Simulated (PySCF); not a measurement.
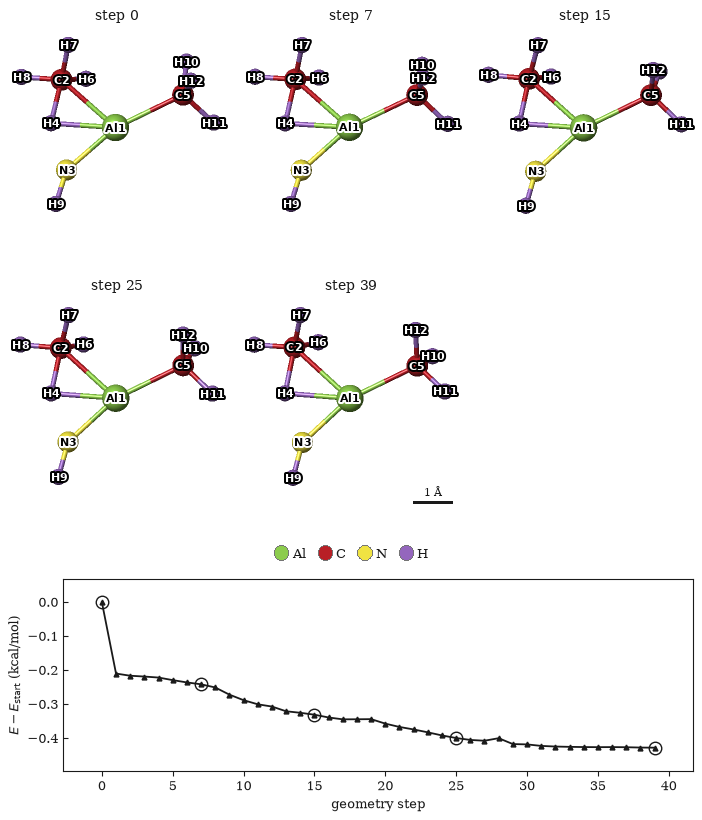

Frames of a relaxation of C2H8AlN, marked on the history of the run. The picture is a ball-and-stick view, seen at a tilt.

The reaction that was planned forms C2–H4 and breaks Al1–C2, N3–H4 (atoms numbered from 1 in input order).

Level of theory: RKS PBE0-D4/def2-TZVP, partitioned rational-function steps on a Bofill-updated Hessian (PySCF 2.14.0). 

### Describe the path.

The largest move after the best rigid fit is that of H10, 0.79 Å. Largest moves by element: H 0.79 Å, N 0.16 Å, C 0.14 Å, Al 0.07 Å. Near-neighbour distances that change, for instance: Al1–C2 2.208 → 2.190 Å, Al1–H4 1.783 → 1.767 Å, C2–H4 1.286 → 1.293 Å, C2–H6 1.102 → 1.095 Å. Among other motions, torsion angles change about Al1–C5 by about 50°. Over 39 geometry steps the energy falls by 0.43 kcal/mol. The run took 20 min on 4 threads of Intel Xeon @ 2.50GHz (shared host). From step 0 to 7: H atoms move most (0.12 Å), energy −0.24 kcal/mol. From step 7 to 15: H12 moves most (0.24 Å), energy −0.09 kcal/mol. From step 15 to 25: H10 moves most (0.22 Å), energy −0.07 kcal/mol. From step 25 to 39: H atoms move most (0.23 Å), energy −0.03 kcal/mol.

```csv
step,"E − E(0), kcal/mol"
0,0.00
1,-0.21
2,-0.22
3,-0.22
4,-0.22
5,-0.23
6,-0.24
7,-0.24
8,-0.25
9,-0.27
10,-0.29
12,-0.31
13,-0.32
15,-0.33
16,-0.34
18,-0.34
19,-0.34
21,-0.37
22,-0.37
24,-0.39
25,-0.40
27,-0.41
28,-0.40
30,-0.42
31,-0.42
33,-0.43
34,-0.43
36,-0.43
37,-0.43
39,-0.43
```
